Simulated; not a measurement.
**A ladder of methods for SiH2F2 (SMILES [H][Si]([H])(F)F)**

SiH2F2: 5 atoms, total charge 0, spin state singlet. SMILES: `[H][Si]([H])(F)F`. The shape is that of a GFN2-xTB optimisation.

```csv
atom,x (Å),y (Å),z (Å)
Si,-0.0914,0.0006,-0.0643
F,0.0092,-0.0188,1.5265
F,1.4360,0.0106,-0.5197
H,-0.6801,1.2578,-0.4555
H,-0.6737,-1.2502,-0.4869
```

Quantity: the vertical energy of the triplet above the singlet, in eV. The values are calculated.

```
         level                    kind  program  value (eV)  less FCI/STO-3G
     HF/STO-3G            Hartree–Fock  unnamed       10.46            -0.38
  SVWN5/STO-3G                     LDA  unnamed       10.02            -0.82
 revPBE/STO-3G                     GGA  unnamed        9.95            -0.89
  BHLYP/STO-3G           global hybrid  unnamed       10.93            +0.09
r2SCAN0/STO-3G         hybrid meta-GGA  unnamed       10.90            +0.06
wB97M-V/STO-3G  range-separated hybrid  unnamed       11.05            +0.21
 B2PLYP/STO-3G           double hybrid  unnamed       11.02            +0.18
RPA@PBE/STO-3G                     RPA  unnamed        9.97            -0.87
   CCSD/STO-3G   coupled cluster or CI  unnamed       10.93            +0.09
    FCI/STO-3G      exact in the basis  unnamed       10.84             0.00
```

FCI/STO-3G is exact within its basis and frozen core, so for wave-function methods in that basis the difference is their error; functionals converge differently with the basis, so for them it is only a difference. The values span 9.95 to 11.05 eV. A triplet this far above the singlet is often a Rydberg-like or dissociative state; sets without diffuse functions put Rydberg states too high. All rows use very small basis sets, so even the best lies far from the true value.

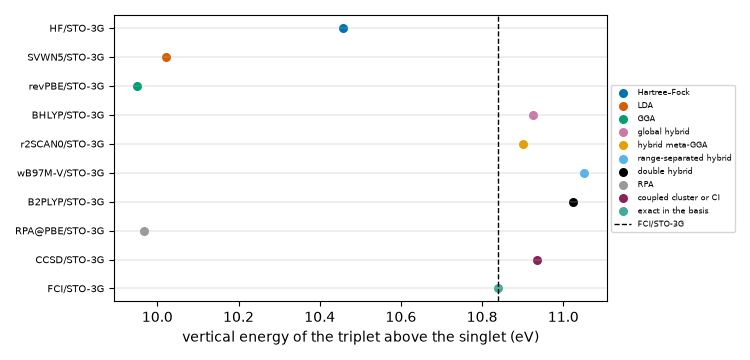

The values of the table, level by level.

Run times: 20 timed runs behind this (inputs of 5 atoms) took 0.12 to 45 s of wall time each (median 3 s), on one thread of Arm Neoverse V1. Launch command of the longest: `dft run in.yaml --threads 1 --pin off --max-ram 2610MiB --events-out events.jsonl --progress --plain --runs-dir runs`. The hosts were shared, and the program was a development build.
